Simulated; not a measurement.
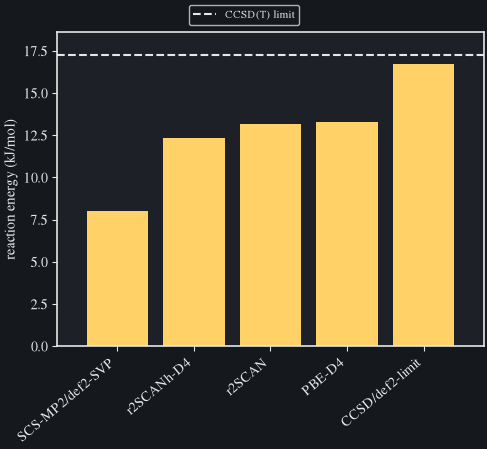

Electronic reaction energy of GaBH₃Cl (Cl[BH][GaH2]) + CH₄BF (CBF) → CH₄B₂ClF (CB(F)BCl) + GaH₃ ([GaH3]) (SMILES in brackets) at several levels (functionals in def2-TZVPP unless a basis is named), isolated molecules at PBE0-D4 triple-zeta geometries, minima by their frequencies, no zero-point or thermal terms. The line is frozen-core CCSD(T) at the basis limit (MP2 extrapolated from triple and quadruple zeta, plus CCSD(T) less MP2 in a smaller set). No dispersion term is added to r2SCAN. The distance of SCS-MP2/def2-SVP to the limit includes basis error.

Q: What do zero-point energy and temperature add?

A: Zero-point change −5.9 kJ/mol; at 298.15 K and 1 bar the CCSD(T) limit plus thermal terms gives an enthalpy of reaction of 12.4 and a free energy of 17.6 kJ/mol (harmonic PBE0-D4 modes, ideal gas).

Q: Which level comes closest to the line (CCSD(T) limit), and which misses most?

A: Closest CCSD/def2-limit (16.7 kJ/mol), against 17.2 kJ/mol; farthest SCS-MP2/def2-SVP (8.0 kJ/mol).

Caveats: no scalar relativity up to krypton; outer-core shells are correlated without core-valence functions, which makes the correlated values less sure; one conformer of each flexible molecule.
